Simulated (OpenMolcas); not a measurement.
Run report: AlH3Cl, single-point calculation (part 1 of 2)

The run: single-point calculation of AlH3Cl, multiplicity 2. Method and program: HF/STO-3G, ROHF (OpenMolcas 26.06).

The geometry comes from this level: GFN2-xTB.

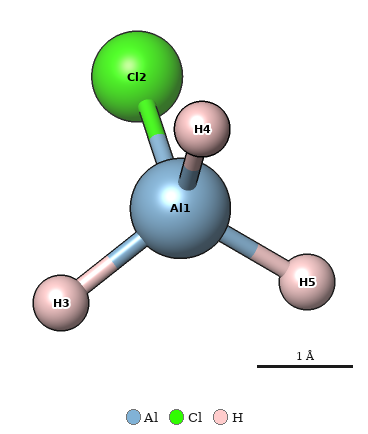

The input geometry (ball-and-stick view, seen at an oblique angle; atoms are numbered from 1 in the order of the input). Sticks mark near contacts.

### Input
```
&GATEWAY
BasLib
$CurrDir
Coord
5
angstrom
Al       0.109160      -0.000440      -0.082500
Cl      -1.562720      -0.002110       1.184250
H        0.226090       1.478490      -0.704190
H       -0.160190      -1.106410      -1.218300
H        1.387660      -0.369540       0.820730
Basis
STO-3G
Group
NoSym
&SEWARD
&SCF
UHF
Spin
2
Scramble
0.25
PrOrbitals
1 1
&RASSCF
FileOrb
$Project.UnaOrb
Spin
2
Nactel
1 0 0
Inactive
16
Ras2
1
OutOrbitals
Canonical
OrbListing
Nothing
```

Run on 1 thread of AMD EPYC (Zen 3), 192 GiB of memory available, shared host.

Command:
```bash
export MOLCAS_MEM=1860
pymolcas step1.inp > step1.log
```

### The program's output
```
--- Start Module: gateway ---

                                              &GATEWAY

                       available to each process: 1.9 GB of memory, 1 thread

 Basis Set     1 Label: AL.STO-3G
 Basis set is read from library:.
 basistype.tbl is not found

 Basis Set     2 Label: CL.STO-3G
 Basis set is read from library:.
 basistype.tbl is not found

 Basis Set     3 Label: H.STO-3G
 Basis set is read from library:.
 basistype.tbl is not found

++    Symmetry information:
      ---------------------

                    Character Table for C1

                             E
                    a        1  x, y, xy, Rz, z, xz, Ry, yz, Rx, I
--

++    Basis set information:
      ----------------------

      Basis set label: AL.STO-3G.........

      Electronic valence basis set:
      ------------------
      Associated Effective Charge  13.000000 au
      Associated Actual Charge     13.000000 au
      Nuclear Model: Point charge

      Shell  nPrim  nBasis  Cartesian Spherical Contaminant
         s       9       3        X
         p       6       2        X

      Basis set label: CL.STO-3G.........

      Electronic valence basis set:
      ------------------
      Associated Effective Charge  17.000000 au
      Associated Actual Charge     17.000000 au
      Nuclear Model: Point charge

      Shell  nPrim  nBasis  Cartesian Spherical Contaminant
         s       9       3        X
         p       6       2        X

      Basis set label: H.STO-3G.........

      Electronic valence basis set:
      ------------------
      Associated Effective Charge   1.000000 au
      Associated Actual Charge      1.000000 au
      Nuclear Model: Point charge

      Shell  nPrim  nBasis  Cartesian Spherical Contaminant
         s       3       1        X
--

++    Molecular structure info:
      -------------------------

                    ************************************************
                    **** Cartesian Coordinates / bohr, angstrom ****
                    ************************************************

     Center  Label                x              y              z                     x              y              z
        1      AL1              0.206283      -0.000831      -0.155902              0.109160      -0.000440      -0.082500
        2      CL2             -2.953113      -0.003987       2.237908             -1.562720      -0.002110       1.184250
        3      H3               0.427248       2.793941      -1.330726              0.226090       1.478490      -0.704190
        4      H4              -0.302715      -2.090812      -2.302253             -0.160190      -1.106410      -1.218300
        5      H5               2.622297      -0.698329       1.550955              1.387660      -0.369540       0.820730

                    ***************************************
                    *    InterNuclear Distances / bohr    *
                    ***************************************

               1 AL1           2 CL2           3 H3            4 H4            5 H5
    1 AL1      0.000000
    2 CL2      3.963851        0.000000
    3 H3       3.039702        5.656005        0.000000
    4 H4       3.038736        5.656192        5.033639        0.000000
    5 H5       3.039242        5.660319        5.031727        5.034076        0.000000

                    *******************************************
                    *    InterNuclear Distances / angstrom    *
                    *******************************************

               1 AL1           2 CL2           3 H3            4 H4            5 H5
    1 AL1      0.000000
    2 CL2      2.097580        0.000000
    3 H3       1.608541        2.993029        0.000000
    4 H4       1.608030        2.993128        2.663687        0.000000
    5 H5       1.608298        2.995312        2.662675        2.663918        0.000000
--

            Nuclear Potential Energy             78.19668976 au

--- Stop Module: gateway /rc=_RC_ALL_IS_WELL_ ---

--- Start Module: seward ---

                                              &SEWARD

                       available to each process: 1.9 GB of memory, 1 thread

               SEWARD will generate:
                  Multipole Moment integrals up to order  2
                  Kinetic Energy integrals
                  Nuclear Attraction integrals (point charge)
                  One-Electron Hamiltonian integrals
                  Velocity integrals
                  Orbital angular momentum around ( -1.4611  -0.0024   1.1074 )
                  Velocity quadrupole around ( -1.4611  -0.0024   1.1074 )
                  Two-Electron Repulsion integrals

                   Integrals are discarded if absolute value <: 1.00E-14
                   Integral cutoff threshold is set to       <: 1.00E-16

            Nuclear Potential Energy             78.19668976 au

      Basis set specifications :
      Symmetry species         a
      Basis functions           21

--- Stop Module: seward /rc=_RC_ALL_IS_WELL_ ---
--- Module seward spent 1 second ---

--- Start Module: scf ---

                                                &SCF

                       available to each process: 1.9 GB of memory, 1 thread

++    Input section:
      --------------

      Header of the integral files:

      Cartesian coordinates in angstrom:
      -----------------------------------------------------
      No.  Label        X            Y            Z
      -----------------------------------------------------
       1   AL1        0.10916000  -0.00044000  -0.08250000
       2   CL2       -1.56272000  -0.00211000   1.18425000
       3   H3         0.22609000   1.47849000  -0.70419000
       4   H4        -0.16019000  -1.10641000  -1.21830000
       5   H5         1.38766000  -0.36954000   0.82073000
      -----------------------------------------------------
      Nuclear repulsion energy =   78.19668976
--

++    Orbital specifications:
      -----------------------

      Symmetry species               1
                                     a
      Frozen orbitals                0
      Occupied orbitals alpha       17
      Occupied orbitals beta        16
      Secondary orbitals alpha       4
      Secondary orbitals beta        5
      Deleted orbitals               0
      Total number of orbitals      21
      Number of basis functions     21
--

      Molecular charge                           0.000

++    Optimization specifications:
      ----------------------------

      SCF Algorithm: Conventional USCF
      D(i)-D(i-1) density differences are used
      Number of density matrices in core                 5
      Maximum number of NDDO SCF iterations            400
      Maximum number of HF SCF iterations              400
      Threshold for SCF energy change             1.00E-09
      Threshold for density matrix                1.00E-04
      Threshold for Fock matrix                   1.50E-04
      Threshold for linear dependence             1.00E-09
      Threshold at which DIIS is turned on        1.50E-01
      Maximum depth in the DIIS procedure                5
      Maximum depth in the BFGS Hessian update          30
      Threshold at which QNR/C2DIIS is turned on  7.50E-02
      Threshold for Norm(delta) (QNR/C2DIIS)      1.00E-03
      All orbitals punched on: UHFORB
--

      Input vectors read from INPORB
      Orbital file label: *Guess orbitals
      Start orbitals are scrambled in order to introduce symmetry breaking

++ Convergence information
                               UHF SCF        iterations: Energy and convergence statistics

Iter     Tot. SCF        One-elec.       Two-elec.     Energy      Max Dij or  Max Fij      DNorm      TNorm      AccCon     Time
         Energy          Energy          Energy        Change      Delta Norm                                                in Sec.
   1  -695.088061388 -1118.239305734   344.954554582   0.00E+00    5.65E-01*   1.11E-01*    8.91E+00   9.97E+01   None         0.
   2  -694.386142373 -1118.913305531   346.330473394   7.02E-01*   2.97E-01*   3.70E-01*    4.55E+00   9.99E+01   EDIIS        0.
   3  -695.230477034 -1121.017703143   347.590536344  -8.44E-01*   8.03E-02*   1.48E-02*    1.24E+00   1.00E+02   EDIIS        0.
   4  -695.234073446 -1121.209236777   347.778473566  -3.60E-03*   7.88E-02*   1.46E-02*    1.82E-01   1.00E+02   c2DIIS       0.
   5  -695.236810079 -1121.457714737   348.024214893  -2.74E-03*   8.48E-02*   1.01E-02*    1.26E-01   1.00E+02   c2DIIS       0.
   6  -695.238371567 -1121.612784578   348.177723246  -1.56E-03*   8.80E-02*   8.16E-03*    1.28E-01   1.00E+02   c2DIIS       0.
   7  -695.239579060 -1121.736293273   348.300024449  -1.21E-03*   1.80E-01*   3.54E-01*    1.30E-01   1.00E+02   c2DIIS       0.
   8  -695.173919395 -1122.370613137   349.000003978   6.57E-02*   1.22E-01*   1.94E-01*    2.11E+00   1.00E+02   c2DIIS       0.
   9  -695.240098379 -1121.817079889   348.380291746  -6.62E-02*   1.24E-01*   1.18E-02*    1.71E-01   1.00E+02   c2DIIS       0.
  10  -695.241858738 -1121.998032183   348.559483680  -1.76E-03*   1.23E-01*   9.31E-03*    1.68E-01   1.00E+02   c2DIIS       0.
  11  -695.243165079 -1122.134247591   348.694392748  -1.31E-03*   1.21E-01*   8.71E-03*    1.66E-01   1.00E+02   c2DIIS       0.
  12  -695.244339273 -1122.256058564   348.815029527  -1.17E-03*   1.26E-01*   1.42E-01*    1.63E-01   1.00E+02   c2DIIS       0.
  13  -695.242151876 -1123.022272529   349.583430889   2.19E-03*   1.18E-01*   3.56E-03*    6.71E-01   1.00E+02   c2DIIS       0.
  14  -695.243412610 -1123.039160779   349.599058405  -1.26E-03*   2.42E-02*   5.65E-02*    6.22E-01   1.00E+02   c2DIIS       0.
  15  -695.251061255 -1123.054108114   349.606357095  -7.65E-03*   3.44E-02*   5.35E-03*    1.87E-01   1.00E+02   QNRc2DIIS    0.
  16  -695.251390032 -1123.027846060   349.579766264  -3.29E-04*   5.00E-02*   3.47E-03*    6.84E-02   1.00E+02   QNRc2DIIS    0.
  17  -695.251579388 -1123.032210540   349.583941388  -1.89E-04*   6.45E-02*   2.97E-03*    7.63E-02   1.00E+02   QNRc2DIIS    0.
  18  -695.251683085 -1123.100152507   349.651779657  -1.04E-04*   6.63E-03*   8.02E-04*    8.43E-02   1.00E+02   QNRc2DIIS    0.
  19  -695.251687178 -1123.107653050   349.659276108  -4.09E-06*   4.16E-03*   4.19E-04*    9.26E-03   1.00E+02   QNRc2DIIS    0.
  20  -695.251688735 -1123.109356879   349.660978380  -1.56E-06*   6.71E-04    9.32E-05     7.00E-03   1.00E+02   QNRc2DIIS    0.
  21  -695.251688832 -1123.108939886   349.660561290  -9.71E-08*   1.45E-03*   5.55E-05     1.06E-03   1.00E+02   QNRc2DIIS    0.
  22  -695.251688945 -1123.108523337   349.660144627  -1.13E-07*   4.48E-04    2.60E-05     2.23E-03   1.00E+02   QNRc2DIIS    0.
  23  -695.251688960 -1123.108360316   349.659981592  -1.43E-08*   2.08E-03*   2.59E-05     5.87E-04   1.00E+02   QNRc2DIIS    0.
  24  -695.251689010 -1123.107871293   349.659492520  -4.98E-08*   1.30E-03*   2.33E-05     2.61E-03   1.00E+02   QNRc2DIIS    0.
  25  -695.251689031 -1123.107673811   349.659295016  -2.19E-08*   2.27E-03*   3.74E-05     1.63E-03   1.00E+02   QNRc2DIIS    0.
  26  -695.251689052 -1123.107359284   349.658980467  -2.08E-08*   1.06E-03*   6.64E-05     2.84E-03   1.00E+02   QNRc2DIIS    0.
  27  -695.251689068 -1123.107223407   349.658844575  -1.55E-08*   5.36E-03*   7.26E-05     1.33E-03   1.00E+02   QNRc2DIIS    0.
  28  -695.251689077 -1123.106432053   349.658053212  -8.91E-09*   1.24E-03*   1.12E-04     6.72E-03   1.00E+02   QNRc2DIIS    0.
  29  -695.251689192 -1123.106762434   349.658383478  -1.15E-07*   1.65E-02*   8.69E-05     1.61E-03   1.00E+02   QNRc2DIIS    0.
  30  -695.251689624 -1123.107775269   349.659395880  -4.32E-07*   2.70E-03*   2.79E-05     2.07E-02   1.00E+02   QNRc2DIIS    0.
  31  -695.251689659 -1123.107827909   349.659448486  -3.49E-08*   2.06E-02*   2.92E-05     3.33E-03   1.00E+02   QNRc2DIIS    0.
  32  -695.251689791 -1123.107292849   349.658913293  -1.32E-07*   2.19E-03*   1.29E-05     2.57E-02   1.00E+02   QNRc2DIIS    0.
  33  -695.251689797 -1123.107397956   349.659018395  -6.36E-09*   5.01E-04    5.92E-06     2.76E-03   1.00E+02   QNRc2DIIS    0.
  34  -695.251689798 -1123.107377604   349.658998042  -3.54E-10    2.39E-04    7.28E-07     6.13E-04   1.00E+02   QNRc2DIIS    0.

       Convergence after  34 Iterations
--

 *****************************************************************************************************************************
 *                                             SCF/KS-DFT Program, Final results                                             *
 *                                                       Final Results                                                       *
 *****************************************************************************************************************************

::    Total SCF energy                               -695.2516897976
      One-electron energy                           -1123.1073776042
      Two-electron energy                             349.6589980423
      Nuclear repulsion energy                         78.1966897643
      Kinetic energy (interpolated)                   684.2552195505
      Virial theorem                                    1.0160707145
      Total spin, S(S+1)                                0.7741971235
      Total spin, S                                     0.5120262465
      Max non-diagonal density matrix element           0.0002180978
      Max non-diagonal Fock matrix element              0.0000303600

      All orbitals with orbital energies smaller than  E(LUMO)+0.5 are printed

++    Molecular orbitals:
      -------------------

      Title: UHF orbitals (alpha)

      Molecular orbitals for symmetry species 1: a

          Orbital            1         2         3         4         5         6         7         8         9        10
          Energy         -103.5749  -57.8622  -10.2731   -7.7160   -7.7138   -7.7114   -4.7817   -3.0148   -3.0107   -3.0078
          Occ. No.          1.0000    1.0000    1.0000    1.0000    1.0000    1.0000    1.0000    1.0000    1.0000    1.0000
```

The OpenMolcas run behind this (5 atoms in its input) took 5.7 s of wall time on one thread of AMD EPYC 7R43 (Zen 3). The machine was shared with other jobs, which can slow a run.
